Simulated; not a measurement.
## ZnSb: single-point calculation

System: ZnSb (Pm-3m, 2 atoms in the cell).
Method: DFT, LDA, plane waves, PAW, no spin polarisation.

The structure is a generated one, with these elements put on the sites of a known structure type; it need not be a known phase.

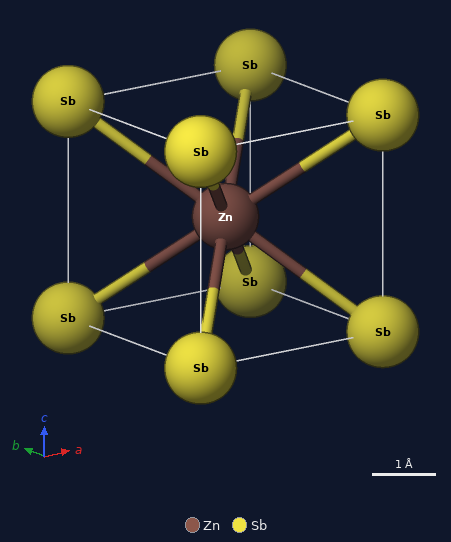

**Figure 1.** The structure as given in the input (ball-and-stick view of the cell of the calculation, seen at an oblique angle).

**Summary**

| quantity | value |
| --- | --- |
| outcome | converged |
| space group (tolerance 0.01 Å) | Pm-3m (221) |
| electrons treated | 41 |
| free energy | −16518.6143 eV |
| Fermi energy | 12.167 eV |
| pressure | −8.62 GPa |
| largest force (length of the vector) | under 0.001 eV/Å |
| hardware | 1 thread of an x86-64 CPU, shared host |
| peak memory | 0.31 GiB |

**Remarks**

Settings chosen away from the usual ones: kpoints.mp_grid.grid set to [3, 3, 3] (from [5, 5, 5]); hamiltonian.pseudopotentials set to {"kind": "paw", "source": "dft"} (from {"kind": "paw"}); scf.occupations.width removed; scf.occupations.method set to tetrahedron (from cold). These settings are looser than, or depart from, a standard set-up, so the numbers are not reference values for this system. Warnings of the run: the cutoff is below the recommended one; forces and stress from tetrahedron occupations may miss the slope of the energy.

**Input file**
```yaml
crystal:
  lattice:
    - [3.575953, 0.0, 0.0]
    - [0.0, 3.575953, 0.0]
    - [0.0, 0.0, 3.575953]
  atoms:
    - { symbol: Zn, position: [0.5, 0.5, 0.5] }
    - { symbol: Sb, position: [0.0, 0.0, 0.0] }
  symmetry: { tolerance: 0.0003 }
kpoints:
  mp_grid: { grid: [3, 3, 3], shift: [0, 0, 0] }
magnetization:
  spin_polarized: false
scf:
  occupations: { method: tetrahedron }
hamiltonian:
  pseudopotentials: { kind: paw, source: dft }
  xc: lda
basis:
  ecutwfc: 420
output:
  forces: true
  stress: true
  eigenvalues: true
```

Run as:
```bash
dft run input.yaml --threads 1 --pin off --max-ram 2560MiB --backend cpu --events-out ev --progress --plain --runs-dir out
```

**The program's output**
```
Warning: output.forces, output.stress, relax.cell or npt_langevin: where a Kohn–Sham band that disperses or a degenerate level is filled in part under the method tetrahedron, the forces or the stress that this run publishes need not agree with its energy (scf.occupations.method in the input reference, under Limitations); prefer a smearing scheme for the forces or the stress
Warning: basis.ecutwfc = 420 eV is below the records' recommended 660 eV, and the density's cutoff is lower with it unless basis.ecutrho_ratio is high enough to keep the records' density cutoff: compare with a run at a higher cutoff
band count auto-derived: 27 (N_el = 41.0; filled up to band 21; 25 by the electrons, moments and atoms)
Engine: dft, x86_64-unknown-linux-gnu
Pseudopotentials: kind: paw
Pseudopotential: Zn, paw, valence charge 20, recommended cutoff 660 eV (normal), Zn.paw
Pseudopotential: Sb, paw, valence charge 21, recommended cutoff 460 eV (normal), Sb.paw
Functional definition: SPW92
  exchange = slater_x
  correlation = pw_c
Crystal: 2 atoms, lattice volume = 45.727 Å³
Basis set: ecut = 420 eV, 895 PW (Γ)
Bands: 27, of which v1, the nominal top of the filled ones, is band 21 counted from 1 (20 counted from 0)
Symmetry: 48 space group operations
Space group: Pm-3m (ITA 221), of the structure as read, at distance tolerance 1.1e-3 Å
k-points: 4 of 27
Non-local potential: Zn, projectors of the file, l = 0: 3, l = 1: 3, l = 2: 3, l = 3: 1
Non-local potential: Sb, projectors of the file, l = 0: 2, l = 1: 4, l = 2: 3, l = 3: 2
PAW form: soft (Blöchl's): semilocal exchange-correlation on the pseudo side does not see the compensation charge
PAW frozen core: Zn, regenerated for the run's functional, and the local potential with it (the file was generated under x = pbe(κ = 0.804, μ = 0.2195149727645171), c = pbe(β = 0.06672455060314922))
PAW frozen core: Sb, regenerated for the run's functional, and the local potential with it (the file was generated under x = pbe(κ = 0.804, μ = 0.2195149727645171), c = pbe(β = 0.06672455060314922))
PAW one-centre angular grid: Zn, 590 points (default); XC on 64 Gauss nodes
PAW one-centre angular grid: Sb, 590 points (default); XC on 64 Gauss nodes
Initial density: superposition of atomic densities (chi_scale 0.1, normalization cell, long waves kept (reshape's long-wave potential 0.00 eV rms))
Initial wavefunctions: pseudopotential atomic-orbital guess
Functional: x = slater, c = lda
SCF iter   1: F=—  HF=-16518.964670 eV  |F-HF|=—  |Δ(HF+E_count)|=         —  Δρ=3.94e-2  dr2=7.28e-1  ethr=3.10e-3  ⟨swp⟩=5.8  Hψ=460  notcnv=0
preconditioner: auto → Kerker (q_TF=auto, 2.679 Å⁻¹)  [metal: no gap  n_scr=18 (ndim 8)  ℏωp=28.5 eV  f_vac=0.000]
SCF iter   2: F=—  HF=-16518.738389 eV  |F-HF|=—  |Δ(HF+E_count)|=   2.26e-1  Δρ=1.75e-2  dr2=1.87e-1  ethr=1.78e-3  ⟨swp⟩=2.2  Hψ=171  notcnv=0  defer=6
SCF iter   3: F=—  HF=-16518.639501 eV  |F-HF|=—  |Δ(HF+E_count)|=   9.89e-2  Δρ=1.07e-2  dr2=4.25e-2  ethr=4.56e-4  ⟨swp⟩=2.5  Hψ=156  notcnv=0  defer=6
SCF iter   4: F=—  HF=-16518.617991 eV  |F-HF|=—  |Δ(HF+E_count)|=   2.15e-2  Δρ=4.10e-3  dr2=4.91e-3  ethr=1.04e-4  ⟨swp⟩=2.2  Hψ=204  notcnv=0  defer=6
SCF iter   5: F=—  HF=-16518.615284 eV  |F-HF|=—  |Δ(HF+E_count)|=   2.71e-3  Δρ=9.33e-4  dr2=4.79e-4  ethr=1.20e-5  ⟨swp⟩=2.0  Hψ=188  notcnv=0  defer=6
SCF iter   6: F=—  HF=-16518.614377 eV  |F-HF|=—  |Δ(HF+E_count)|=   9.07e-4  Δρ=1.63e-4  dr2=1.10e-5  ethr=1.17e-6  ⟨swp⟩=2.8  Hψ=160  notcnv=0  defer=6
SCF iter   7: F=—  HF=-16518.614308 eV  |F-HF|=—  |Δ(HF+E_count)|=   6.88e-5  Δρ=2.86e-5  dr2=4.24e-7  ethr=2.69e-8  ⟨swp⟩=2.2  Hψ=189  notcnv=0  defer=6
SCF iter   8: F=-16518.614329 eV  HF=-16518.614329 eV  |F-HF|=1.53e-10  |Δ(HF+E_count)|=   2.11e-5  Δρ=5.32e-6  dr2=1.02e-8  ethr=2.44e-10  ⟨swp⟩=7.2  Hψ=440  notcnv=0
SCF 1 converged in 8 iterations: F = -16518.614329 eV  dr2 = 1.02e-8
  greatest PAW one-centre occupation: 1.000 electrons in one spin orbital (limit 2), on the Zn atom at site 0 (counted from 0), in its partial waves of l = 0
```

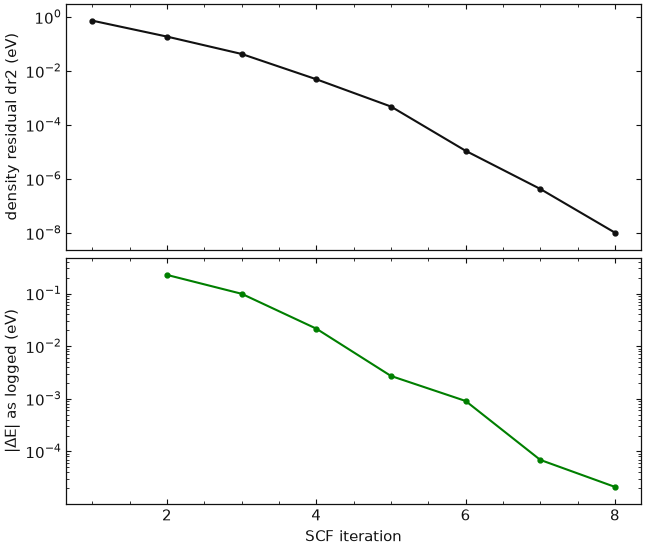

**Figure 2.** Convergence of the self-consistent field: density residual dr2 and size of the energy change against the SCF iteration. The residual falls at every step.

```
SCF converged after 8 iterations
Stability not checked: this state was not tested for a lower state beside it, because cold or Methfessel-Paxton smearing, or corrected tetrahedra, fill the levels in a way that the test cannot read (fill_not_monotonic; see scf.lower_state_search)
Free energy (F): -16518.614329 eV
Harris-Foulkes:  -16518.614329 eV  (|F-HF|=1.53e-10)
Internal energy: -16518.568649 eV  (E = F + TS)
E sigma→0 (E₀):  -16518.614329 eV
Entropy (-TS):   -0.045680 eV (-22.840 meV/atom)
Fermi energy:    12.167434 eV
--- Per-component energies (eV) ---
  E_band       = -1220.918432
  E_kinetic    = 881.352359
  E_local      = -10121.271356  (includes V_loc(G=0)·N_el)
  E_nonlocal   = 936.380119
  E_hartree    = 4183.387604
  E_xc         = -1024.556777
  E_vxc        = -349.521211  (∫ρ·V_xc dr)
  E_paw        = -5214.462232  (= ΣΔE_a)
  E_vpaw       = -934.641688  (= ΣTr[D̂ρ^β])
  E_aug_tail   = 0.001065  (compensation charges beyond the density's cutoff)
  E_ewald      = -6160.587139
  E_core_change = 1.187709  (= ΣΔE_core)
  E_smearing   = -0.045680  (= −TS)
  E_closure    = -0.000000  (closes the sum)
  Σ components = -16518.614329   (vs F -16518.614329, Δ=0.00e0)
--- Forces (eV/Å), atoms counted from 1 ---
  atom   1  Zn     0.00000000     0.00000000     0.00000000
  atom   2  Sb    -0.00000000     0.00000000     0.00000000
  max |Σ_I F_I| component: 1.67e-28 eV/Å
--- Stress (GPa, compression-positive) ---
       -8.617563      -0.000000      -0.000000
       -0.000000      -8.617563       0.000000
        0.000000       0.000000      -8.617563
  P = ⅓ Tr σ = -8.6176 GPa (-86.176 kbar)
--- Band table (eV) ---
  k-point 0: bands = ["-113.6044", "-85.0008", "-85.0008", "-85.0008", "-68.2429", "-68.2429", "-68.2429", "-17.0495", "-17.0495", "-17.0144", "-17.0144", "-17.0144", "0.1809", "4.4977", "4.4977", "4.6484", "4.6484", "4.6484", "11.7397", "11.9891", "11.9891", "11.9891", "16.8765", "16.8765", "22.2674", "22.2674", "22.2674"]
  k-point 1: bands = ["-113.5889", "-85.0009", "-85.0007", "-85.0007", "-68.2364", "-68.2325", "-68.2325", "-17.0483", "-17.0220", "-17.0220", "-17.0213", "-17.0136", "1.2656", "4.5115", "4.5321", "4.5940", "4.5940", "4.6621", "6.6586", "13.2663", "13.2663", "14.4255", "17.8712", "18.0410", "18.5070", "18.5070", "21.5146"]
  k-point 2: bands = ["-113.5988", "-85.0010", "-85.0009", "-85.0007", "-68.2442", "-68.2409", "-68.2349", "-17.0342", "-17.0311", "-17.0215", "-17.0214", "-17.0063", "2.1722", "4.5205", "4.6069", "4.6153", "4.6472", "4.6792", "7.5416", "8.3907", "12.3700", "14.1898", "17.1606", "18.7022", "19.7979", "21.8053", "22.3165"]
  k-point 3: bands = ["-113.6176", "-85.0011", "-85.0010", "-85.0010", "-68.2519", "-68.2508", "-68.2508", "-17.0305", "-17.0301", "-17.0301", "-17.0058", "-17.0058", "3.0058", "4.4479", "4.4479", "4.6594", "4.6594", "4.8982", "8.2708", "9.7862", "9.7862", "12.4495", "14.6599", "14.6599", "17.8907", "25.3292", "25.8884"]
```

The run behind this (2 atoms in its input) needed 0.48 s on one thread (processor not recorded). The program was a development build.
